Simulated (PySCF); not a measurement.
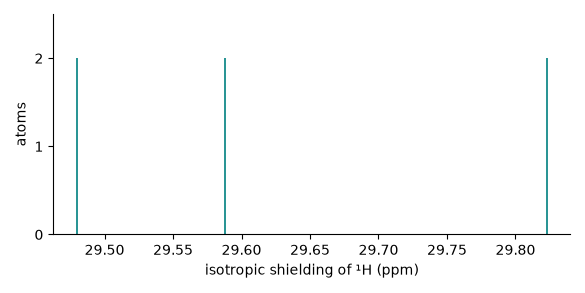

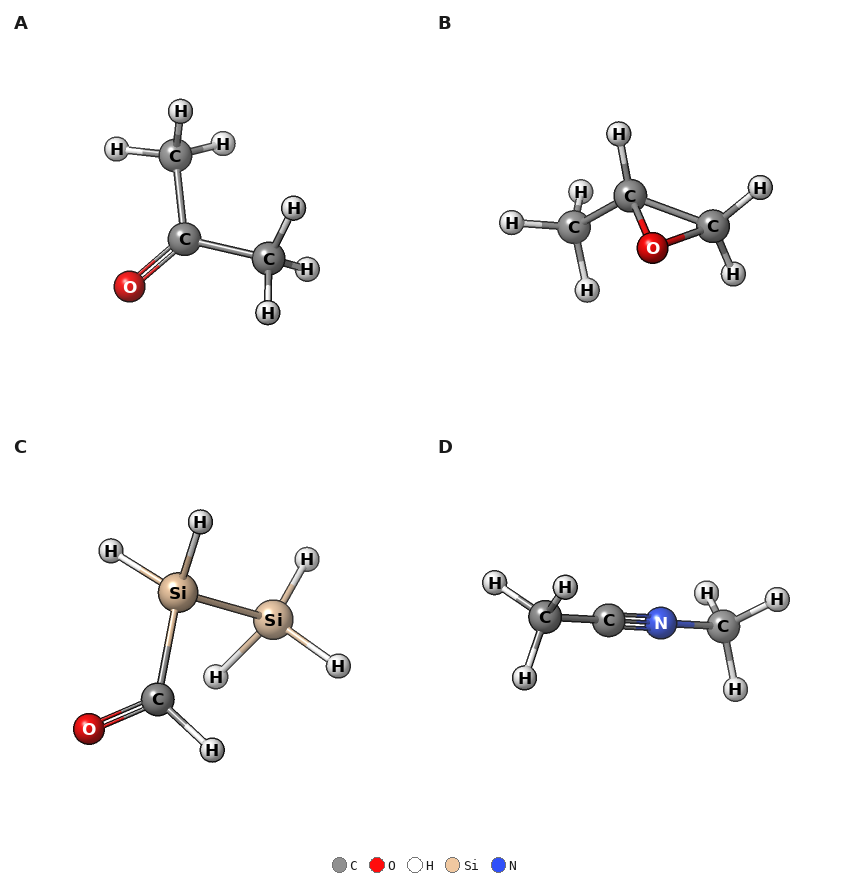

The sticks are computed shieldings of one of the molecules, for one fixed geometry (GFN2-xTB) with near-equal lines merged to their mean. Low shielding means a high chemical shift. Method: GIAO PBE0/pcSseg-1 NMR shielding, non-relativistic, gas phase (PySCF 2.14.0).

Which molecule gives this pattern?

A, `CC(C)=O`. Its 6 H atoms give lines at 29.48 (2 atoms), 29.59 (2 atoms), 29.82 (2 atoms) ppm.

Run times: 4 timed runs behind this (PBE0/pcSseg-1 NMR shielding; inputs of 10 atoms) took 4.8 to 5.9 s of wall time each, on one thread (processor not recorded).
